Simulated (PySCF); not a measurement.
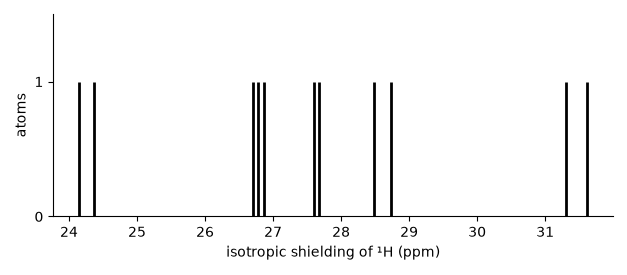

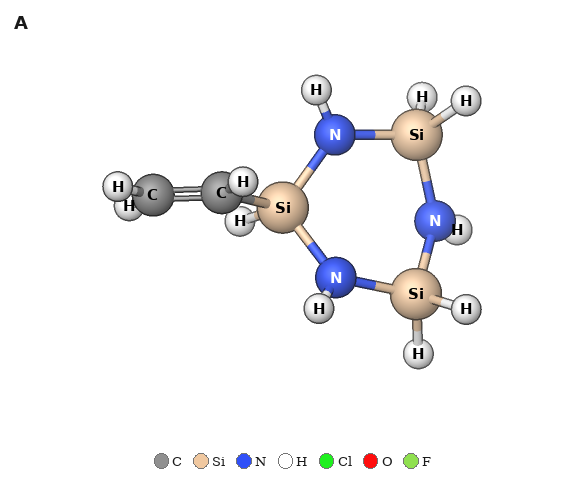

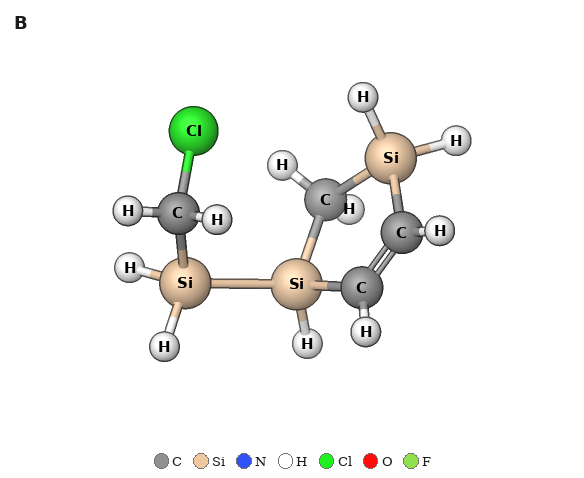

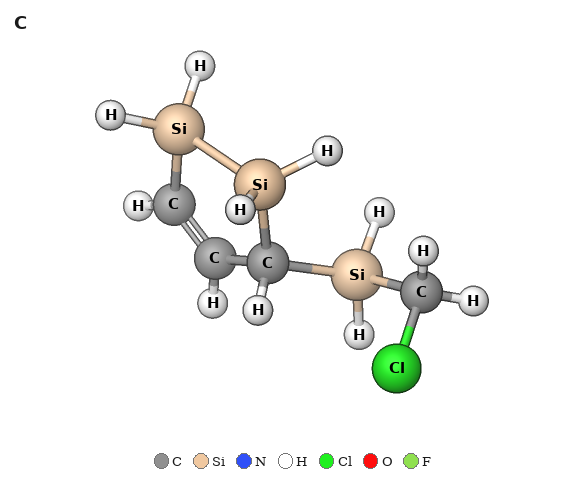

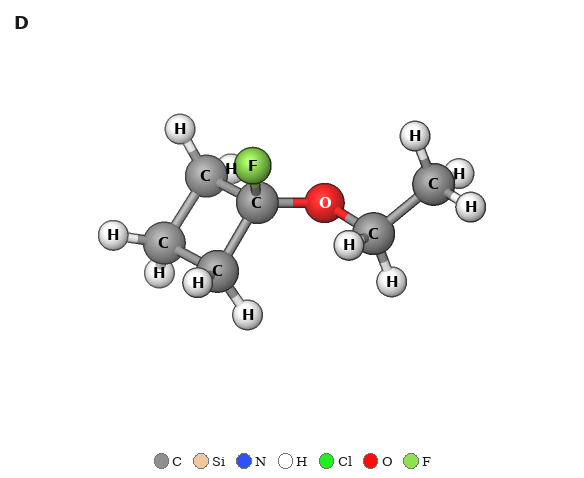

The sticks are computed shieldings of one of the molecules, for one fixed geometry (GFN2-xTB) with near-equal lines merged to their mean. Low shielding means a high chemical shift. Method: GIAO PBE0/pcSseg-1 NMR shielding, non-relativistic, gas phase (PySCF 2.14.0).

**Match the spectrum to a structure.**

B, `ClC[SiH2][Si@@H]1C=C[SiH2]C1`. Its 11 H atoms give lines at 24.14, 24.37, 26.70, 26.77, 26.86, 27.60, 27.68, 28.48, 28.73, 31.31, 31.62 ppm.

The geometry is semi-empirical. Around Si such bond lengths and angles can be off by a tenth of an ångström or more and by several degrees, and values that hang on the shape move with them.

Cost: 4 timed runs behind this (PBE0/pcSseg-1 NMR shielding; inputs of 19 atoms) took 33 to 53 s of wall time each, on one thread of various AMD EPYC and Arm Neoverse processors. The hosts were shared, so the times are rough.
